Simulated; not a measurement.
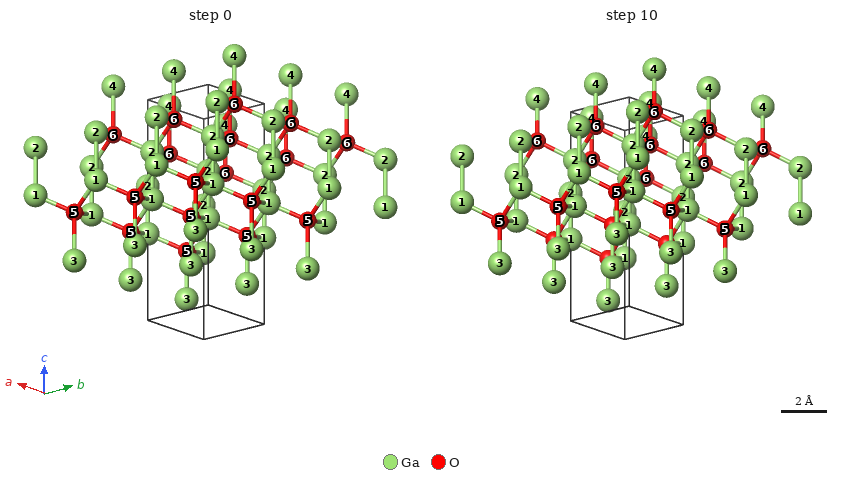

The structure of crystalline Ga2O (a generated structure, set up in P-3m1) before (left) and after (right) a relaxation, at one scale.

The picture is a ball-and-stick view of the cell of the calculation, repeated 3 × 3 × 1 with one cell outlined, seen from a free direction.

Case: relaxed at 8 GPa.

Level of theory: DFT PBEsol, scalar-relativistic, plane waves, PAW. Settings: plane-wave cutoff 420 eV; k-point mesh 12 × 12 × 4; occupations fermi dirac; smearing width 0.15 eV; target pressure 8 GPa; no spin polarisation; cell and atoms relaxed; force threshold 0.001 eV/Å; at most 60 steps.

Question: Summarise the run.

Answer: The largest moves relative to the cell, 0.18 Å, are those of O5 and O6. O5 goes along −c. Largest moves by element: O 0.18 Å, Ga 0.02 Å. The volume changes by −11.5 %, with a = b 3.034 → 2.931 Å (−3.4 %), c 11.544 → 10.944 Å (−5.2 %). Among the contacts that change: Ga3–O5 2.527 → 2.202 Å, Ga1–Ga2 2.492 → 2.407 Å. Bond angles that change, for instance: Ga2–O6–Ga2 103.3° → 98.7°, O6–Ga2–O6 103.3° → 98.7°, Ga1–Ga2–O6 115.1° → 118.8°. The space group stays P-3m1 (No. 164). After 8 accepted moves (10 points after the start) the energy has risen by 36.9 meV per atom. With the target pressure of 8 GPa, the enthalpy E + pV changes by −51.4 meV per atom. The largest force component goes from 0.0003 to 0.00023 eV/Å. The pressure goes from 0.00 to 7.99 GPa. At 2 points the geometry stayed and the basis and grid were re-selected for the new cell (energy shift of 2.2 meV per atom at most each time).

Limits of the set-up: without a dispersion correction the spacing of layers or molecules that only dispersion holds together is unreliable.

The PBEsol cell relaxation behind this (6 atoms in its input) needed 3 min on 2 threads of Intel Xeon at 2.5 GHz (Skylake/Cascade Lake), with a peak memory of 0.55 GiB. Launch command: `dft run input.yaml --threads 2 --pin off --max-ram 7168MiB --backend cpu --events-out ev --progress --plain --runs-dir out`. The host was shared, and the program was a development build.
